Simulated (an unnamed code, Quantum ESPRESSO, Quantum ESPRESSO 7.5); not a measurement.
**Ballistic transmission: Ru chain with one bond drawn out by 2.0 Å**

Wanted: the transmission near the Fermi level and the conductance of this junction: Ru chain with one bond drawn out by 2.0 Å.

Main program and level: Quantum ESPRESSO 7.5; plane-wave DFT, PBE, GBRV ultrasoft pseudopotentials (cross-check by the unnamed code with PAW datasets).

## 1. The structure

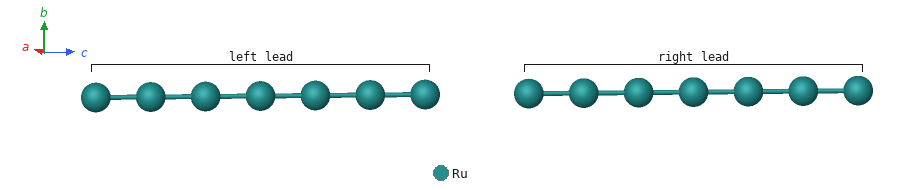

Start, viewed from the side, with the c axis across the page; ruthenium teal.

The cell holds 14 atoms: 14 Ru. Cell: a = 7.500 Å, b = 7.500 Å, c = 33.500 Å, α = 90.0°, β = 90.0°, γ = 90.0°. Regions: left lead, 7 atoms (7 Ru); right lead, 7 atoms (7 Ru). Vacuum lies along a and b. The structure is stacked along c, and the current runs across the ab planes.

## 2. Ground state

One periodic cell holds a stretch of lead, the junction and more lead; the atoms stay as built.

Contents of scf.in:

```
&control
  prefix = 'scf'
  outdir = './out'
  pseudo_dir = './pseudo'
  calculation = 'scf'
  tprnfor = .true.
/
&system
  ibrav = 0
  nat = 14
  ntyp = 1
  ecutwfc = 34
  ecutrho = 170
  occupations = 'smearing'
  smearing = 'mv'
  degauss = 0.01
/
&electrons
  conv_thr = 1e-07
  mixing_beta = 0.25
  electron_maxstep = 120
  mixing_mode = 'local-TF'
/
ATOMIC_SPECIES
  Ru  101.0700  ru_pbe_v1.2.uspp.F.UPF
CELL_PARAMETERS angstrom
  7.50000000000000 0.00000000000000 0.00000000000000
  0.00000000000000 7.50000000000000 0.00000000000000
  0.00000000000000 0.00000000000000 33.50000000000000
ATOMIC_POSITIONS crystal
  Ru  0.500000000000 0.500000000000 0.000000000000
  Ru  0.500000000000 0.500000000000 0.067164179104
  Ru  0.500000000000 0.500000000000 0.134328358209
  Ru  0.500000000000 0.500000000000 0.201492537313
  Ru  0.500000000000 0.500000000000 0.268656716418
  Ru  0.500000000000 0.500000000000 0.335820895522
  Ru  0.500000000000 0.500000000000 0.402985074627
  Ru  0.500000000000 0.500000000000 0.529850746269
  Ru  0.500000000000 0.500000000000 0.597014925373
  Ru  0.500000000000 0.500000000000 0.664179104478
  Ru  0.500000000000 0.500000000000 0.731343283582
  Ru  0.500000000000 0.500000000000 0.798507462687
  Ru  0.500000000000 0.500000000000 0.865671641791
  Ru  0.500000000000 0.500000000000 0.932835820896
K_POINTS automatic
  1 1 3 0 0 0
```

The run is started by

```console
$ OMP_NUM_THREADS=1 mpirun -n 4 pw.x -nk 1 -in scf.in > scf.out
```

The log of the run:

```text
Program PWSCF v.7.5 starts
[citation notice left out]

     Parallel version (MPI & OpenMP), running on       4 processor cores
     Number of MPI processes:                 4
     Threads/MPI process:                     1

     MPI processes distributed on     1 nodes
[...]
Current dimensions of program PWSCF are:
     Max number of different atomic species (ntypx) = 10
     Max number of k-points (npk) =  40000
     Max angular momentum in pseudopotentials (lmaxx) =  4
     Message from routine setup:
     using ibrav=0 with symmetry is DISCOURAGED, use correct ibrav instead

     R & G space division:  proc/nbgrp/npool/nimage =       4
     Subspace diagonalization in iterative solution of the eigenvalue problem:
     a serial algorithm will be used

     Parallelization info
     --------------------
     sticks:   dense  smooth     PW     G-vecs:    dense   smooth      PW
     Min         677     544    138               118929    85134   10824
     Max         678     545    139               118954    85149   10837
     Sum        2709    2177    553               475747   340563   43319

     Using Slab Decomposition

     bravais-lattice index     =            0
     lattice parameter (alat)  =      14.1729  a.u.
     unit-cell volume          =   12716.3928 (a.u.)^3
     number of atoms/cell      =           14
     number of atomic types    =            1
     number of electrons       =       224.00
     number of Kohn-Sham states=          134
     kinetic-energy cutoff     =      34.0000  Ry
     charge density cutoff     =     170.0000  Ry
     scf convergence threshold =      1.0E-07
     mixing beta               =       0.2500
     number of iterations used =            8  local-TF  mixing
     Exchange-correlation= SLA  PW   PBE  PBE
                           (   1   4   3   4   0   0   0)

     celldm(1)=  14.172946  celldm(2)=   0.000000  celldm(3)=   0.000000
     celldm(4)=   0.000000  celldm(5)=   0.000000  celldm(6)=   0.000000

     crystal axes: (cart. coord. in units of alat)
               a(1) = (   1.000000   0.000000   0.000000 )
               a(2) = (   0.000000   1.000000   0.000000 )
               a(3) = (   0.000000   0.000000   4.466667 )

     reciprocal axes: (cart. coord. in units 2 pi/alat)
               b(1) = (  1.000000  0.000000  0.000000 )
               b(2) = (  0.000000  1.000000  0.000000 )
               b(3) = (  0.000000  0.000000  0.223881 )

     PseudoPot. # 1 for Ru read from file:
     ./pseudo/ru_pbe_v1.2.uspp.F.UPF
     Pseudo is Ultrasoft + core correction, Zval = 16.0
     Generated by new atomic code, or converted to UPF format
     Using radial grid of  967 points,  6 beta functions with:
                l(1) =   0
                l(2) =   0
                l(3) =   1
                l(4) =   1
                l(5) =   2
                l(6) =   2
     Q(r) pseudized with  8 coefficients,  rinner =    1.300   1.300   1.300
                                                       1.300   1.300

     atomic species   valence    mass     pseudopotential
     Ru               16.00   101.07000     Ru( 1.00)

      8 Sym. Ops. (no inversion) found

   Cartesian axes

     site n.     atom                  positions (alat units)
         1        Ru     tau(   1) = (   0.5000000   0.5000000   0.0000000  )
         2        Ru     tau(   2) = (   0.5000000   0.5000000   0.3000000  )
         3        Ru     tau(   3) = (   0.5000000   0.5000000   0.6000000  )
         4        Ru     tau(   4) = (   0.5000000   0.5000000   0.9000000  )
         5        Ru     tau(   5) = (   0.5000000   0.5000000   1.2000000  )
         6        Ru     tau(   6) = (   0.5000000   0.5000000   1.5000000  )
         7        Ru     tau(   7) = (   0.5000000   0.5000000   1.8000000  )
         8        Ru     tau(   8) = (   0.5000000   0.5000000   2.3666667  )
         9        Ru     tau(   9) = (   0.5000000   0.5000000   2.6666667  )
        10        Ru     tau(  10) = (   0.5000000   0.5000000   2.9666667  )
        11        Ru     tau(  11) = (   0.5000000   0.5000000   3.2666667  )
        12        Ru     tau(  12) = (   0.5000000   0.5000000   3.5666667  )
        13        Ru     tau(  13) = (   0.5000000   0.5000000   3.8666667  )
        14        Ru     tau(  14) = (   0.5000000   0.5000000   4.1666667  )

     number of k points=     2  Marzari-Vanderbilt smearing, width (Ry)=  0.0100
                       cart. coord. in units 2pi/alat
        k(    1) = (   0.0000000   0.0000000   0.0000000), wk =   0.6666667
        k(    2) = (   0.0000000   0.0000000   0.0746269), wk =   1.3333333

     Dense  grid:   475747 G-vectors     FFT dimensions: (  60,  60, 270)

     Smooth grid:   340563 G-vectors     FFT dimensions: (  54,  54, 240)

     Estimated max dynamical RAM per process >     584.44 MB

     Estimated total dynamical RAM >       2.28 GB

     Initial potential from superposition of free atoms

     starting charge     209.9998, renormalised to     224.0000

     negative rho (up, down):  1.061E+00 0.000E+00
     Starting wfcs are  182 randomized atomic wfcs

     total cpu time spent up to now is        3.9 secs

     per-process dynamical memory:   157.1 Mb

     Self-consistent Calculation

     iteration #  1     ecut=    34.00 Ry     beta= 0.25
     Davidson diagonalization with overlap
     ethr =  1.00E-02,  avg # of iterations =  4.0

     negative rho (up, down):  1.387E+00 0.000E+00

     total cpu time spent up to now is       14.3 secs

     total energy              =   -2717.53559839 Ry
     estimated scf accuracy    <      59.84107707 Ry

     iteration #  2     ecut=    34.00 Ry     beta= 0.25
[...]
negative rho (up, down):  1.606E+00 0.000E+00

[...]
total energy              =   -2715.43401770 Ry
     estimated scf accuracy    <      22.64941314 Ry

     iteration #  3     ecut=    34.00 Ry     beta= 0.25
[...]
negative rho (up, down):  1.696E+00 0.000E+00

[...]
total energy              =   -2714.38282205 Ry
     estimated scf accuracy    <       6.04775645 Ry

     iteration #  4     ecut=    34.00 Ry     beta= 0.25
[...]
negative rho (up, down):  1.594E+00 0.000E+00

[...]
total energy              =   -2715.18419133 Ry
     estimated scf accuracy    <       2.29022787 Ry

     iteration #  5     ecut=    34.00 Ry     beta= 0.25
[...]
negative rho (up, down):  1.542E+00 0.000E+00

[...]
iteration # 11     ecut=    34.00 Ry     beta= 0.25
[...]
negative rho (up, down):  1.108E+00 0.000E+00

[...]
total energy              =   -2715.23581592 Ry
     estimated scf accuracy    <       0.01379368 Ry

     iteration # 12     ecut=    34.00 Ry     beta= 0.25
[...]
negative rho (up, down):  1.051E+00 0.000E+00

[...]
total energy              =   -2715.23276059 Ry
     estimated scf accuracy    <       0.01200502 Ry

     iteration # 13     ecut=    34.00 Ry     beta= 0.25
[...]
negative rho (up, down):  1.023E+00 0.000E+00

[...]
total energy              =   -2715.23229796 Ry
     estimated scf accuracy    <       0.00876906 Ry

     iteration # 14     ecut=    34.00 Ry     beta= 0.25
[...]
negative rho (up, down):  1.018E+00 0.000E+00

[...]
total energy              =   -2715.23219320 Ry
     estimated scf accuracy    <       0.00542553 Ry

[...]
iteration # 20     ecut=    34.00 Ry     beta= 0.25
[...]
negative rho (up, down):  9.948E-01 0.000E+00

[...]
total energy              =   -2715.23169365 Ry
     estimated scf accuracy    <       0.00001395 Ry

     iteration # 21     ecut=    34.00 Ry     beta= 0.25
[...]
negative rho (up, down):  9.947E-01 0.000E+00

[...]
total energy              =   -2715.23169341 Ry
     estimated scf accuracy    <       0.00000912 Ry

     iteration # 22     ecut=    34.00 Ry     beta= 0.25
[...]
negative rho (up, down):  9.947E-01 0.000E+00

[...]
total energy              =   -2715.23169317 Ry
     estimated scf accuracy    <       0.00000424 Ry

     iteration # 23     ecut=    34.00 Ry     beta= 0.25
[...]
negative rho (up, down):  9.946E-01 0.000E+00

[...]
total energy              =   -2715.23169327 Ry
     estimated scf accuracy    <       0.00000338 Ry

     iteration # 24     ecut=    34.00 Ry     beta= 0.25
[...]
negative rho (up, down):  9.946E-01 0.000E+00

[...]
total energy              =   -2715.23169239 Ry
     estimated scf accuracy    <       0.00000128 Ry

     iteration # 25     ecut=    34.00 Ry     beta= 0.25
[...]
negative rho (up, down):  9.946E-01 0.000E+00

[...]
total energy              =   -2715.23169249 Ry
     estimated scf accuracy    <       0.00000024 Ry

     iteration # 26     ecut=    34.00 Ry     beta= 0.25
[...]
negative rho (up, down):  9.946E-01 0.000E+00

[...]
total energy              =   -2715.23169268 Ry
     estimated scf accuracy    <       0.00000039 Ry

     iteration # 27     ecut=    34.00 Ry     beta= 0.25
[...]
negative rho (up, down):  9.946E-01 0.000E+00

[...]
End of self-consistent calculation

          k = 0.0000 0.0000 0.0000 ( 42517 PWs)   bands (ev):

   -74.6784 -74.6784 -74.5347 -74.5103 -74.4486 -74.3754 -74.3304 -74.2863
   -74.2146 -74.1514 -74.1213 -74.1102 -73.8174 -73.8174 -46.1017 -46.0411
   -45.9314 -45.7777 -45.5327 -45.2129 -44.9259 -44.6304 -44.3842 -44.3842
   -44.3842 -44.3842 -44.3090 -44.2756 -44.2756 -44.2552 -44.2552 -44.2092
   -44.2092 -44.1606 -44.1606 -44.1286 -44.1286 -44.0930 -44.0930 -44.0855
   -44.0396 -44.0396 -43.9908 -43.9908 -43.9671 -43.9671 -43.9579 -43.9579
   -43.9328 -43.7772 -43.6841 -43.6841 -43.6841 -43.6841 -43.6574 -43.5852
    -7.4388  -7.1712  -6.7509  -6.1533  -5.8898  -5.8898  -5.7615  -5.7615
    -5.5502  -5.5502  -5.4575  -5.2546  -5.2546  -4.8680  -4.8680  -4.5698
    -4.3796  -4.3796  -3.8870  -3.8870  -3.8067  -3.4304  -3.4214  -3.3928
    -3.3843  -3.3256  -3.3176  -3.3136  -3.3136  -3.2582  -3.2246  -3.2175
    -3.1701  -3.0887  -3.0821  -3.0519  -2.9205  -2.9182  -2.9149  -2.7990
    -2.7658  -2.7606  -2.7549  -2.7549  -2.6233  -2.5951  -2.5910  -2.4218
    -2.4180  -2.2744  -2.2744  -2.2718  -2.1734  -2.1707  -2.1535  -2.1535
    -2.1456  -2.0692  -2.0678  -1.9919  -1.9907  -1.9495  -1.9372  -1.9362
    -1.7069  -1.6380  -1.6380  -1.2929  -1.0932  -1.0060  -1.0060  -0.8983
    -0.8721  -0.6174  -0.5213  -0.5213  -0.4280  -0.0310

          k = 0.0000 0.0000 0.0746 ( 42578 PWs)   bands (ev):

   -74.6784 -74.6784 -74.5347 -74.5103 -74.4486 -74.3754 -74.3305 -74.2863
   -74.2146 -74.1514 -74.1213 -74.1102 -73.8174 -73.8174 -46.1016 -46.0411
   -45.9313 -45.7778 -45.5327 -45.2129 -44.9260 -44.6306 -44.3843 -44.3843
   -44.3842 -44.3842 -44.3088 -44.2756 -44.2756 -44.2552 -44.2552 -44.2092
   -44.2092 -44.1606 -44.1606 -44.1286 -44.1286 -44.0931 -44.0931 -44.0858
   -44.0396 -44.0396 -43.9908 -43.9908 -43.9671 -43.9671 -43.9579 -43.9579
   -43.9325 -43.7775 -43.6842 -43.6842 -43.6841 -43.6841 -43.6573 -43.5853
    -7.4377  -7.1757  -6.7408  -6.1716  -5.8896  -5.8896  -5.7622  -5.7622
    -5.5486  -5.5486  -5.4288  -5.2574  -5.2574  -4.8638  -4.8638  -4.6148
    -4.3865  -4.3865  -3.8763  -3.8763  -3.7460  -3.4303  -3.4214  -3.3931
    -3.3845  -3.3301  -3.3301  -3.3250  -3.3171  -3.2555  -3.2254  -3.2182
    -3.1828  -3.0877  -3.0813  -3.0381  -2.9845  -2.9221  -2.9163  -2.8285
    -2.7637  -2.7587  -2.7307  -2.7307  -2.5978  -2.5935  -2.5430  -2.4181
    -2.4146  -2.2859  -2.2801  -2.2768  -2.2231  -2.1870  -2.1870  -2.1677
    -2.1656  -2.0731  -2.0713  -1.9902  -1.9891  -1.9376  -1.9368  -1.7820
    -1.7236  -1.5997  -1.5997  -1.3836  -1.2790  -1.0465  -1.0465  -0.9074
    -0.6134  -0.4992  -0.4817  -0.4817  -0.4288  -0.0564

     the Fermi energy is    -2.1265 ev

!    total energy              =   -2715.23169268 Ry
     estimated scf accuracy    <       0.00000007 Ry
     smearing contrib. (-TS)   =      -0.00701768 Ry
     internal energy E=F+TS    =   -2715.22467501 Ry

     The total energy is F=E-TS. E is the sum of the following terms:
     one-electron contribution =   -3936.73635645 Ry
     hartree contribution      =    1929.50793146 Ry
     xc contribution           =    -360.00996276 Ry
     ewald contribution        =    -347.98628727 Ry

     convergence has been achieved in  27 iterations

     negative rho (up, down):  9.946E-01 0.000E+00

     Forces acting on atoms (cartesian axes, Ry/au):

     atom    1 type  1   force =     0.00000000    0.00000000   -0.01215391
     atom    2 type  1   force =     0.00000000    0.00000000    0.01501979
     atom    3 type  1   force =     0.00000000    0.00000000    0.00004389
     atom    4 type  1   force =     0.00000000    0.00000000   -0.03876783
     atom    5 type  1   force =     0.00000000    0.00000000    0.05570501
     atom    6 type  1   force =     0.00000000    0.00000000    0.04558839
     atom    7 type  1   force =     0.00000000    0.00000000   -0.10544516
     atom    8 type  1   force =     0.00000000    0.00000000    0.10545790
     atom    9 type  1   force =     0.00000000    0.00000000   -0.04556019
     atom   10 type  1   force =     0.00000000    0.00000000   -0.05569926
     atom   11 type  1   force =     0.00000000    0.00000000    0.03875613
     atom   12 type  1   force =     0.00000000    0.00000000   -0.00003844
     atom   13 type  1   force =     0.00000000    0.00000000   -0.01502103
     atom   14 type  1   force =     0.00000000    0.00000000    0.01211471

     Total force =     0.190657     Total SCF correction =     0.000689

[...]
=------------------------------------------------------------------------------=
   JOB DONE.
=------------------------------------------------------------------------------=
```

Elapsed: 3.6 min, on 4 MPI ranks of Arm Neoverse V2, shared host; peak memory 2.3 GiB; 15 min of CPU time.

Read from the output:

| Property | Result |
| --- | --- |
| free energy | -36942.6092 eV |
| Fermi energy | -2.127 eV |

The program's own clock; routines nest. Time by routine:

```csv
routine,wall time (s),calls
PWSCF,217.3,1
electrons,211.6,1
c_bands,154.1,27
cegterg,151.6,54
h_psi,87.53,220
fftw,69.3,38368
vloc_psi,59.99,220
sum_band,31.44,27
calbec,20.48,282
mix_rho,13.93,27
h_psi:calbec,13.42,220
add_vuspsi,13.34,220
s_psi,13.31,220
newd,10.19,28
```

The run needed 27 iterations to bring the estimated error under 1e-07 Ry; the largest force on any atom, held or free, is 2.71 eV/Å.

[end of part 1 of 4]

[Logs are printed without paths, hosts, clocks, repeated set-up lines and the standing remarks that a program may print on its own settings, such as how far it seeks lower states.]

[Hosts, paths, dates, database ids (printed as entryN), source tags and the programs' standing remarks are cut or masked in the printed files.]

[Maps of the electrostatic potential energy from the unnamed code leave out the sawtooth potential of an applied field or a dipole correction, so their vacuum need not be flat; planar profiles and work functions include it.]
